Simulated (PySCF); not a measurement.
**n-Butylgermane (C4H12Ge): NMR shifts in gas and solvents**

Aim: compute the NMR shifts of n-Butylgermane (C4H12Ge) (`CCC[CH2][GeH3]`), and see what a dielectric continuum does where one was used.

Programs: PySCF 2.14.0, with density-fitted response routines of our own. Each step states its level of theory. These are calculated values for one molecule, in the gas phase or a continuum, unless marked as measured. Atoms are numbered from 0 throughout.

## Step 1: Starting geometry

17 atoms, charge 0, multiplicity 1; geometry from: GFN2-xTB. The atoms were then displaced at random by about 0.01 Å, so the start is not that level's minimum.

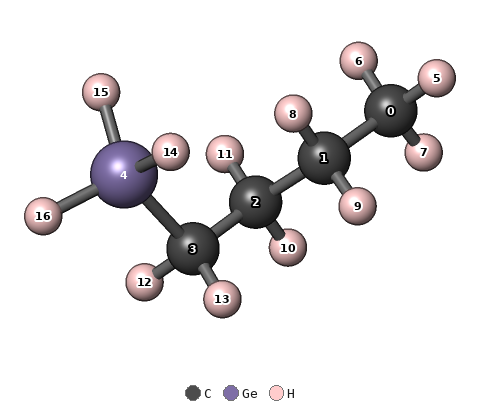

The starting geometry (carbon dark grey, germanium purple, hydrogen pink), atoms numbered; sticks join atoms by distance.

## Step 2: Relaxing the molecule at PBE0-D3(BJ)/def2-TZVP

Job settings and geometry (Å):

```
{"job": {"xc": "PBE0", "basis": "def2-TZVP", "d3": "d3bj", "grid": 2, "shake": 0.01, "kind": "geom"}, "charge": 0, "multiplicity": 1}
C      2.414360     0.478260    -0.045710
C      0.953270     0.324510     0.425630
C      0.243500    -0.841860    -0.268630
C     -1.144760    -1.002560     0.203270
Ge    -2.334560     0.541630    -0.207890
H      2.861290     1.351130     0.448360
H      2.428070     0.682750    -1.122240
H      2.993630    -0.384620     0.154130
H      0.393100     1.250260     0.240230
H      0.945190     0.166730     1.518760
H      0.811440    -1.763680    -0.053430
H      0.281440    -0.673350    -1.334310
H     -1.642200    -1.873480    -0.283790
H     -1.215580    -1.192180     1.288970
H     -2.186680     1.664810     0.775260
H     -2.042270     1.110060    -1.551570
H     -3.775760     0.173430    -0.176860
```

The run is started by

```
$ OMP_NUM_THREADS=1 python probes_run.py task.json out
```

The driver reads the jobs from task.json and runs them one after another.

The log of the run:

```text
step   0  E = -2236.24268599  max force = 0.041019
step   1  E = -2236.24827735  max force = 0.006054
step   2  E = -2236.24912047  max force = 0.002074
step   3  E = -2236.24934961  max force = 0.001297
step   4  E = -2236.24941679  max force = 0.000818
step   5  E = -2236.24944467  max force = 0.000470
step   6  E = -2236.24946417  max force = 0.000514
step   7  E = -2236.24948092  max force = 0.000539
step   8  E = -2236.24948929  max force = 0.000283
optimisation converged
```

It took 4.6 min on 1 thread of Arm Neoverse V1, shared host; peak memory 1.2 GiB.

Step by step:

| step | energy from step 0 (eV) | largest force component (eV/Å) |
| --- | --- | --- |
| 0 | 0.0000 | 2.1093 |
| 1 | -0.1521 | 0.3113 |
| 2 | -0.1751 | 0.1066 |
| 3 | -0.1813 | 0.0667 |
| 4 | -0.1832 | 0.0421 |
| 5 | -0.1839 | 0.0242 |
| 6 | -0.1844 | 0.0264 |
| 7 | -0.1849 | 0.0277 |
| 8 | -0.1851 | 0.0146 |

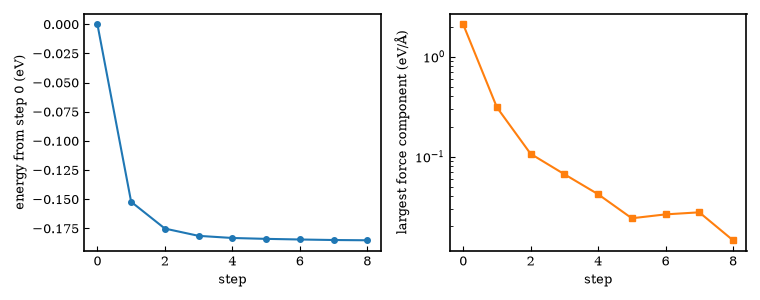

Energy and force, step by step.

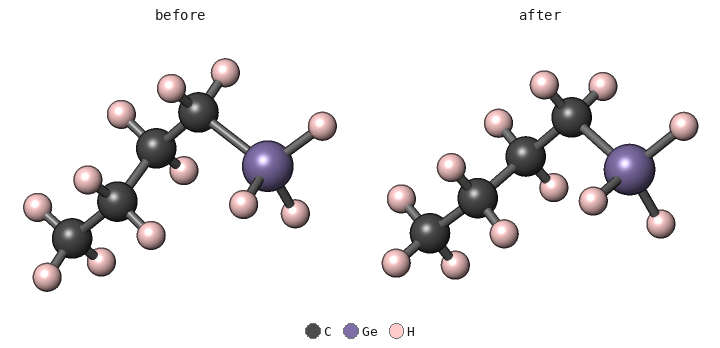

The geometry before (left) and after (right).

Close pairs (by a distance rule), those that changed most:

| bond | before (Å) | after (Å) | change (Å) |
| --- | --- | --- | --- |
| Ge4–H15 | 1.488 | 1.542 | +0.054 |
| Ge4–H16 | 1.488 | 1.540 | +0.053 |
| C2–C3 | 1.475 | 1.524 | +0.049 |
| Ge4–H14 | 1.500 | 1.540 | +0.040 |
| C0–H7 | 1.058 | 1.094 | +0.035 |
| C3–Ge4 | 1.992 | 1.963 | -0.029 |
| C0–C1 | 1.543 | 1.518 | -0.025 |
| C3–H12 | 1.115 | 1.093 | -0.022 |

The end geometry stands in the next job.

| at the end point | value |
| --- | --- |
| point group (found at 0.08 Å tolerance) | C1 |
| rotational constants (GHz, main isotopes) | 7.658, 1.170, 1.077 |
| dipole moment (D) | 0.90 |

## Step 3: NMR shieldings: PBE0/pcSseg-2

Job settings and geometry (Å):

```
{"job": {"kind": "nmr", "xc": "PBE0", "basis": "pcSseg-2"}, "charge": 0, "multiplicity": 1}
C      2.444826     0.365317     0.092742
C      0.982307     0.223496     0.475068
C      0.224961    -0.727822    -0.437301
C     -1.225416    -0.958925    -0.030774
Ge    -2.360544     0.642492    -0.076458
H      2.968427     1.056360     0.756750
H      2.549112     0.741803    -0.928587
H      2.959995    -0.598239     0.142546
H      0.504525     1.209800     0.457137
H      0.901311    -0.130320     1.509510
H      0.750828    -1.690472    -0.456897
H      0.263668    -0.345632    -1.464532
H     -1.693333    -1.693306    -0.691942
H     -1.277700    -1.372323     0.981457
H     -2.056091     1.605621     1.085651
H     -2.141719     1.399474    -1.401824
H     -3.842774     0.234046     0.018837
```

With the program's defaults for keys left out, this is: GIAO PBE0/pcSseg-2 NMR shielding, non-relativistic, gas phase.

The log of the run:

```text
coarse grid: 57800 points
cycle   1  E = -2236.1997814253  dE = -5.590e-01  |g| = 1.065e+00  |ddm| = 2.568e+00
cycle   2  E = -2236.1524450005  dE =  4.734e-02  |g| = 1.204e+00  |ddm| = 7.580e-01
cycle   3  E = -2236.2796789772  dE = -1.272e-01  |g| = 1.024e-01  |ddm| = 4.632e-01
cycle   4  E = -2236.2807413146  dE = -1.062e-03  |g| = 2.786e-02  |ddm| = 6.111e-02
cycle   5  E = -2236.2809291844  dE = -1.879e-04  |g| = 5.062e-03  |ddm| = 2.018e-02
cycle   6  E = -2236.2809346502  dE = -5.466e-06  |g| = 1.290e-03  |ddm| = 4.126e-03
final grid: 122336 points
cycle   7  E = -2236.2809617352  dE = -9.138e-08  |g| = 1.599e-03  |ddm| = 6.337e-03
cycle   8  E = -2236.2809614217  dE =  3.134e-07  |g| = 2.121e-03  |ddm| = 2.267e-03
cycle   9  E = -2236.2809622570  dE = -8.353e-07  |g| = 1.074e-04  |ddm| = 1.166e-03
cycle  10  E = -2236.2809622598  dE = -2.810e-09  |g| = 2.456e-05  |ddm| = 1.024e-04
cycle  11  E = -2236.2809622600  dE = -1.246e-10  |g| = 6.400e-06  |ddm| = 1.922e-05
converged SCF energy = -2236.2809622600

GIAO shielding tensors (ppm)
atom      isotropic    diamagn.    paramagn.     s11        s22        s33       span
  0 C      168.802     237.392     -68.590    157.095    161.460    187.852     30.757
  1 C      156.947     245.424     -88.477    145.255    156.458    169.129     23.874
  2 C      151.285     242.914     -91.628    138.089    149.010    166.756     28.666
  3 C      172.176     238.577     -66.401    161.850    164.509    190.168     28.317
  4 Ge    1555.331    2755.902   -1200.571   1470.592   1529.822   1665.579    194.988
  5 H       30.327      27.753       2.574     25.703     27.658     37.619     11.915
  6 H       30.691      29.259       1.431     26.488     29.025     36.559     10.071
  7 H       30.660      28.649       2.011     26.521     28.626     36.832     10.310
  8 H       29.990      34.087      -4.096     23.680     31.674     34.616     10.937
  9 H       30.384      32.530      -2.146     25.331     30.954     34.868      9.537
 10 H       29.766      31.400      -1.633     24.174     29.690     35.435     11.261
 11 H       30.133      32.831      -2.698     25.724     30.324     34.351      8.628
 12 H       30.281      28.661       1.620     24.093     29.113     37.638     13.545
 13 H       30.584      30.025       0.558     25.720     29.200     36.831     11.111
 14 H       27.327      29.596      -2.269     20.779     23.675     37.526     16.747
 15 H       27.643      29.442      -1.798     21.619     23.276     38.034     16.415
 16 H       27.479      28.059      -0.580     21.282     22.166     38.990     17.708
```

It took 89 s on 1 thread of Arm Neoverse V1, shared host; peak memory 1.9 GiB.

The references, computed at this level on geometries of the same kind, shield at (ppm): ¹H TMS 31.52, ¹³C TMS 186.0, ⁷³Ge GeMe4 1338. Their shielding less the atom's gives the shift. The references are single molecules in the gas phase. Atoms listed in one row are averaged.

| atoms | environment | σ (ppm) | δ (ppm) |
| --- | --- | --- | --- |
| C2 | sp3 CH2 | 151.3 | 34.7 |
| C1 | sp3 CH2 | 156.9 | 29.1 |
| C0 | methyl carbon | 168.8 | 17.2 |
| C3 | sp3 CH2 bonded to Ge | 172.2 | 13.9 |
| H14, H15, H16 | hydrogen on a germanium bonded to C | 27.48 | 4.04 |
| H10, H11 | hydrogen on an sp3 CH2 | 29.95 | 1.57 |
| H8, H9 | hydrogen on an sp3 CH2 | 30.19 | 1.34 |
| H12, H13 | hydrogen on an sp3 CH2 bonded to Ge | 30.43 | 1.09 |
| H5, H6, H7 | hydrogen on a methyl carbon | 30.56 | 0.96 |
| Ge4 | germanium bonded to C, 3 H | 1555 | -218 |

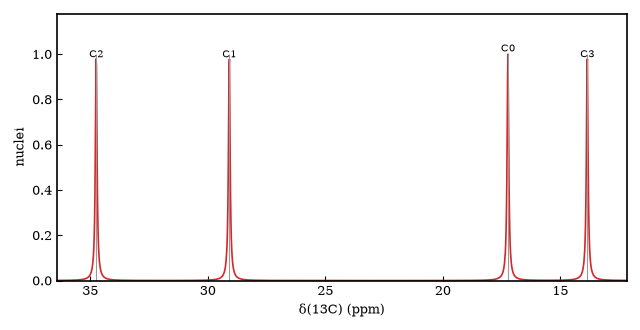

¹³C lines at the computed shifts, without couplings. Lines are broadened to a width of 0.08 ppm (Lorentzian).

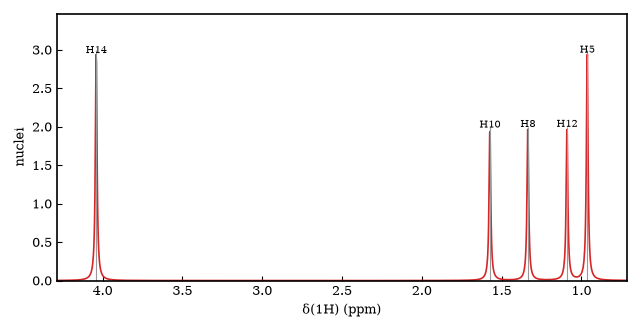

¹H lines at the computed shifts, without couplings. Lines are broadened to a width of 0.01 ppm (Lorentzian).

The run also stored atomic charges by several schemes (e):

| atoms | Mulliken | IAO | Hirshfeld | ESP fit |
| --- | --- | --- | --- | --- |
| C0 | -0.05 | -0.43 | -0.12 | -0.51 |
| C1 | -0.03 | -0.25 | -0.07 | 0.25 |
| C2 | -0.04 | -0.25 | -0.08 | -0.03 |
| C3 | -0.13 | -0.50 | -0.16 | -0.28 |
| Ge4 | 0.28 | 0.45 | 0.30 | 0.25 |

IAO charges:

C0 -0.43; C1 -0.25; C2 -0.25; C3 -0.50; Ge4 0.45; H5 0.14; H6 0.14; H7 0.14; H8 0.13; H9 0.13; H10 0.13; H11 0.13; H12 0.15; H13 0.14; H14 -0.09; H15 -0.09; H16 -0.09

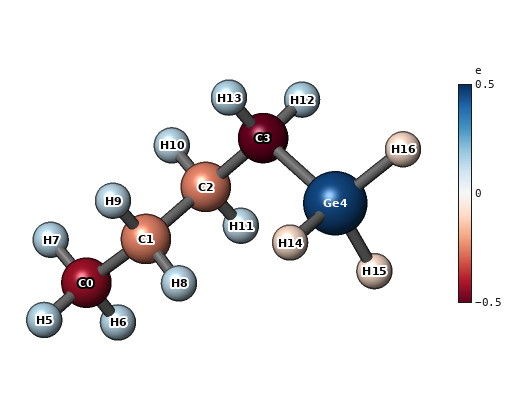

IAO charges, as colours on the atoms.

Mayer bond orders: C0–C1 0.97, C1–C2 0.97, C2–C3 0.94, C3–Ge4 0.99.

Orbitals, density, ELF and potential are computed afterwards from the orbital file.

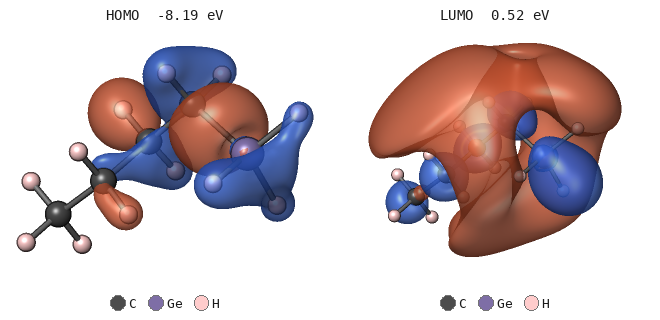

PBE0/pcSseg-2 orbitals near the gap, drawn at the value that encloses 70 % of each; the two colours are the two signs.

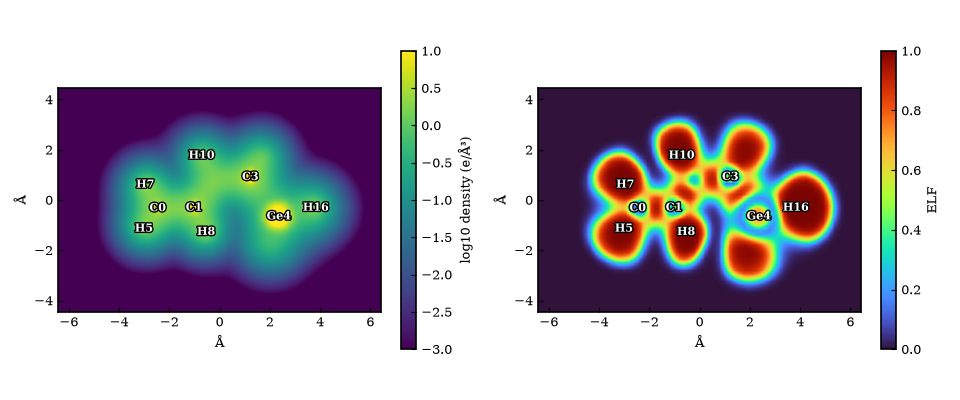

Density (left) and ELF (right) in a plane through or near 9 of the atoms.

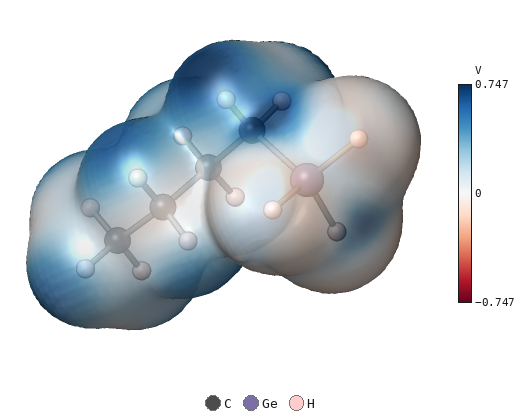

The potential that a unit positive charge feels on the 0.002 e/bohr³ surface, from -0.14 to 0.75 V.

## Step 4: Nuclear shieldings: KT3/pcSseg-2

The job, as its differences from that of step 3:

```diff
@@ -1,2 +1,2 @@
-{"job": {"kind": "nmr", "xc": "PBE0", "basis": "pcSseg-2"}, "charge": 0, "multiplicity": 1}
+{"job": {"kind": "nmr", "xc": "KT3", "basis": "pcSseg-2", "pop": false}, "charge": 0, "multiplicity": 1}
 C      2.444826     0.365317     0.092742
```

With the program's defaults for keys left out, this is: GIAO KT3/pcSseg-2 NMR shielding, non-relativistic, gas phase.

The log of the run:

```text
coarse grid: 57800 points
cycle   1  E = -2247.2550584270  dE = -6.407e-01  |g| = 7.826e-01  |ddm| = 2.598e+00
cycle   2  E = -2247.0872111632  dE =  1.678e-01  |g| = 1.086e+00  |ddm| = 1.266e+00
cycle   3  E = -2247.3523244738  dE = -2.651e-01  |g| = 1.502e-01  |ddm| = 9.334e-01
cycle   4  E = -2247.3573910271  dE = -5.067e-03  |g| = 6.606e-02  |ddm| = 1.592e-01
cycle   5  E = -2247.3584616485  dE = -1.071e-03  |g| = 1.296e-02  |ddm| = 5.127e-02
cycle   6  E = -2247.3585016847  dE = -4.004e-05  |g| = 2.754e-03  |ddm| = 1.138e-02
cycle   7  E = -2247.3585032217  dE = -1.537e-06  |g| = 1.355e-03  |ddm| = 3.115e-03
final grid: 122336 points
cycle   8  E = -2247.3585490780  dE =  4.088e-07  |g| = 2.168e-03  |ddm| = 8.852e-03
cycle   9  E = -2247.3585470316  dE =  2.046e-06  |g| = 3.562e-03  |ddm| = 3.939e-03
cycle  10  E = -2247.3585502845  dE = -3.253e-06  |g| = 1.674e-04  |ddm| = 2.463e-03
cycle  11  E = -2247.3585502910  dE = -6.479e-09  |g| = 3.035e-05  |ddm| = 1.245e-04
cycle  12  E = -2247.3585502913  dE = -2.474e-10  |g| = 7.224e-06  |ddm| = 3.153e-05
converged SCF energy = -2247.3585502913

GIAO shielding tensors (ppm)
atom      isotropic    diamagn.    paramagn.     s11        s22        s33       span
  0 C      165.304     237.984     -72.680    153.338    157.333    185.241     31.903
  1 C      152.554     245.505     -92.951    140.440    152.348    164.875     24.436
  2 C      146.735     243.350     -96.615    132.804    144.569    162.832     30.028
  3 C      167.137     238.390     -71.253    157.093    159.032    185.286     28.193
  4 Ge    1554.760    2760.480   -1205.720   1471.204   1528.116   1664.961    193.757
  5 H       30.375      27.417       2.957     25.974     27.864     37.287     11.313
  6 H       30.786      29.646       1.140     26.841     29.179     36.338      9.496
  7 H       30.755      28.660       2.095     26.891     28.782     36.591      9.700
  8 H       30.005      34.642      -4.637     23.995     31.631     34.389     10.393
  9 H       30.428      32.734      -2.306     25.655     31.079     34.551      8.895
 10 H       29.770      31.265      -1.495     24.468     29.755     35.087     10.619
 11 H       30.160      33.117      -2.957     26.030     30.451     33.998      7.969
 12 H       30.262      28.300       1.962     24.330     29.290     37.165     12.835
 13 H       30.594      30.186       0.407     25.952     29.401     36.429     10.477
 14 H       27.546      30.139      -2.593     21.166     23.996     37.476     16.310
 15 H       27.882      29.948      -2.065     22.067     23.614     37.967     15.900
 16 H       27.710      28.329      -0.619     21.706     22.542     38.881     17.175
```

Run time: 95 s. Hardware: 1 thread of Arm Neoverse V1, shared host; peak memory 1.4 GiB.

This run: δ C2 36.5, C1 30.7, C0 17.9, C3 16.1, H14 3.92, H10 1.67 ppm (means over like atoms).

## Step 5: NMR shieldings: wB97X-D/pcSseg-2

The job, as its differences from that of step 4:

```diff
@@ -1,2 +1,2 @@
-{"job": {"kind": "nmr", "xc": "KT3", "basis": "pcSseg-2", "pop": false}, "charge": 0, "multiplicity": 1}
+{"job": {"kind": "nmr", "xc": "wB97X-D", "basis": "pcSseg-2", "pop": false}, "charge": 0, "multiplicity": 1}
 C      2.444826     0.365317     0.092742
```

Level: GIAO wB97X-D/pcSseg-2 NMR shielding, non-relativistic, gas phase.

The log of the run:

```text
coarse grid: 57800 points
cycle   1  E = -2236.7137110352  dE = -4.317e-01  |g| = 9.887e-01  |ddm| = 2.557e+00
cycle   2  E = -2236.7110842659  dE =  2.627e-03  |g| = 9.982e-01  |ddm| = 4.929e-01
cycle   3  E = -2236.7683885382  dE = -5.730e-02  |g| = 9.167e-02  |ddm| = 2.527e-01
cycle   4  E = -2236.7688483959  dE = -4.599e-04  |g| = 1.945e-02  |ddm| = 3.169e-02
cycle   5  E = -2236.7689396567  dE = -9.126e-05  |g| = 3.593e-03  |ddm| = 1.550e-02
cycle   6  E = -2236.7689441296  dE = -4.473e-06  |g| = 8.106e-04  |ddm| = 5.197e-03
final grid: 122336 points
cycle   7  E = -2236.7683065786  dE = -3.863e-06  |g| = 8.657e-04  |ddm| = 6.650e-03
cycle   8  E = -2236.7683066469  dE = -6.830e-08  |g| = 7.042e-04  |ddm| = 1.114e-03
cycle   9  E = -2236.7683067479  dE = -1.011e-07  |g| = 9.508e-05  |ddm| = 4.314e-04
cycle  10  E = -2236.7683067493  dE = -1.423e-09  |g| = 4.426e-05  |ddm| = 1.125e-04
cycle  11  E = -2236.7683067496  dE = -2.251e-10  |g| = 1.018e-05  |ddm| = 3.313e-05
converged SCF energy = -2236.7683067496

GIAO shielding tensors (ppm)
atom      isotropic    diamagn.    paramagn.     s11        s22        s33       span
  0 C      169.017     236.321     -67.304    157.449    161.930    187.672     30.224
  1 C      157.521     245.626     -88.105    145.852    156.705    170.006     24.154
  2 C      152.228     242.766     -90.538    139.126    149.924    167.632     28.506
  3 C      173.273     238.588     -65.315    162.392    166.305    191.123     28.731
  4 Ge    1545.168    2755.664   -1210.496   1461.845   1518.053   1655.605    193.760
  5 H       30.456      27.820       2.636     25.843     27.778     37.747     11.904
  6 H       30.787      29.236       1.550     26.568     29.138     36.654     10.086
  7 H       30.761      28.710       2.051     26.599     28.753     36.932     10.333
  8 H       30.162      34.334      -4.171     23.879     31.852     34.755     10.876
  9 H       30.510      32.743      -2.233     25.464     31.058     35.006      9.542
 10 H       29.942      31.693      -1.751     24.348     29.878     35.599     11.251
 11 H       30.287      33.050      -2.763     25.860     30.452     34.549      8.689
 12 H       30.501      29.026       1.475     24.372     29.269     37.862     13.490
 13 H       30.774      30.294       0.480     25.940     29.359     37.022     11.082
 14 H       27.479      29.587      -2.107     20.952     23.821     37.665     16.713
 15 H       27.768      29.420      -1.652     21.735     23.423     38.145     16.409
 16 H       27.619      28.085      -0.466     21.417     22.310     39.131     17.714
```

Wall time 98 s (1 thread of Arm Neoverse V1, shared host); peak memory 2 GiB.

In short: δ C2 34.1, C1 28.8, C0 17.3, C3 13.0, H14 4.01, H10 1.52 ppm (means over like atoms).

## Step 6: Shielding tensors: B97-2/pcSseg-2

The job, as its differences from that of step 5:

```diff
@@ -1,2 +1,2 @@
-{"job": {"kind": "nmr", "xc": "wB97X-D", "basis": "pcSseg-2", "pop": false}, "charge": 0, "multiplicity": 1}
+{"job": {"kind": "nmr", "xc": "B97-2", "basis": "pcSseg-2", "pop": false}, "charge": 0, "multiplicity": 1}
 C      2.444826     0.365317     0.092742
```

Level: GIAO B97-2/pcSseg-2 NMR shielding, non-relativistic, gas phase.

The log of the run:

```text
coarse grid: 57800 points
cycle   1  E = -2237.1595566747  dE = -5.897e-01  |g| = 9.366e-01  |ddm| = 2.564e+00
cycle   2  E = -2237.1132952464  dE =  4.626e-02  |g| = 1.053e+00  |ddm| = 7.577e-01
cycle   3  E = -2237.2310636214  dE = -1.178e-01  |g| = 1.105e-01  |ddm| = 4.752e-01
cycle   4  E = -2237.2324752041  dE = -1.412e-03  |g| = 2.975e-02  |ddm| = 6.755e-02
cycle   5  E = -2237.2326912879  dE = -2.161e-04  |g| = 5.228e-03  |ddm| = 2.122e-02
cycle   6  E = -2237.2326972317  dE = -5.944e-06  |g| = 1.337e-03  |ddm| = 4.196e-03
final grid: 122336 points
cycle   7  E = -2237.2327140269  dE = -7.974e-08  |g| = 1.618e-03  |ddm| = 6.838e-03
cycle   8  E = -2237.2327136172  dE =  4.097e-07  |g| = 2.167e-03  |ddm| = 2.380e-03
cycle   9  E = -2237.2327146004  dE = -9.831e-07  |g| = 1.088e-04  |ddm| = 1.277e-03
cycle  10  E = -2237.2327146034  dE = -3.001e-09  |g| = 2.972e-05  |ddm| = 1.022e-04
cycle  11  E = -2237.2327146036  dE = -1.660e-10  |g| = 6.384e-06  |ddm| = 2.048e-05
converged SCF energy = -2237.2327146036

GIAO shielding tensors (ppm)
atom      isotropic    diamagn.    paramagn.     s11        s22        s33       span
  0 C      167.731     237.869     -70.137    156.229    160.390    186.575     30.346
  1 C      156.020     246.241     -90.222    144.488    155.319    168.252     23.763
  2 C      150.550     243.670     -93.120    137.441    148.230    165.979     28.538
  3 C      170.665     238.971     -68.306    160.799    162.912    188.284     27.485
  4 Ge    1543.214    2757.141   -1213.927   1460.351   1516.575   1652.716    192.365
  5 H       30.433      27.664       2.769     25.899     27.799     37.600     11.701
  6 H       30.790      29.415       1.375     26.664     29.151     36.554      9.890
  7 H       30.762      28.665       2.097     26.698     28.763     36.825     10.127
  8 H       30.104      34.569      -4.464     23.899     31.769     34.645     10.745
  9 H       30.485      32.849      -2.364     25.519     31.065     34.870      9.351
 10 H       29.876      31.548      -1.672     24.367     29.817     35.443     11.076
 11 H       30.234      33.174      -2.940     25.896     30.439     34.368      8.473
 12 H       30.391      28.645       1.746     24.331     29.254     37.587     13.256
 13 H       30.685      30.209       0.476     25.919     29.350     36.784     10.865
 14 H       27.472      29.906      -2.434     20.996     23.859     37.561     16.565
 15 H       27.781      29.729      -1.948     21.822     23.470     38.052     16.230
 16 H       27.623      28.205      -0.582     21.496     22.361     39.011     17.515
```

Run time: 72 s. Hardware: 1 thread of Arm Neoverse V1, shared host; peak memory 1.9 GiB.

This run: δ C2 34.8, C1 29.4, C0 17.6, C3 14.7, H14 4.01, H10 1.58 ppm (means over like atoms).

(Part 1 of 2 ends here.)
